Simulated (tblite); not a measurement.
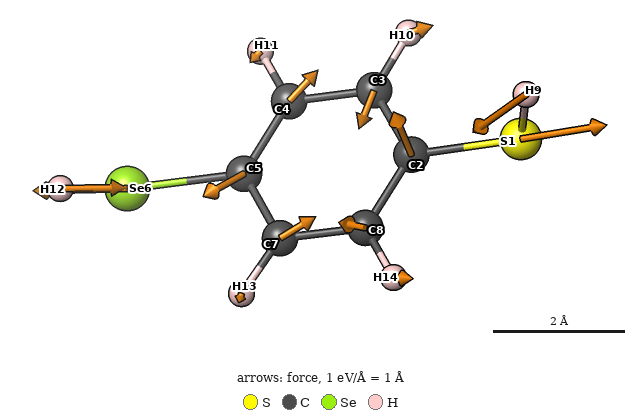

Starting geometry of C$_{6}$H$_{6}$SSe with the computed forces as orange arrows. A ball-and-stick model, seen at a tilt.

Method: GFN2-xTB geometry optimisation, gas phase (tblite 0.8.0). 

What follows when this structure is relaxed?

It isn't relaxed: the largest force vector, on Se6, is 1.63 eV/Å. The final displacements have little in common with the starting forces (cosine between the two patterns 0.28). After 73 geometry steps the energy has fallen by 0.610 eV. The atom that moves furthest after the best rigid fit is H12 (1.08 Å). By element the largest moves are H 1.08 Å, Se 0.41 Å, C 0.23 Å, S 0.20 Å. Near-neighbour distances that change, for instance: S1–H9 1.418 → 1.333 Å, Se6–H12 1.523 → 1.446 Å, S1–C2 1.776 → 1.796 Å, C5–Se6 1.895 → 1.913 Å. Bond angles that change, for instance: C5–Se6–H12 114.0° → 94.6°, C2–S1–H9 112.5° → 95.5°, Se6–C5–C7 118.0° → 121.4°. Among other motions, torsion angles change about C5–Se6 by about 65°.
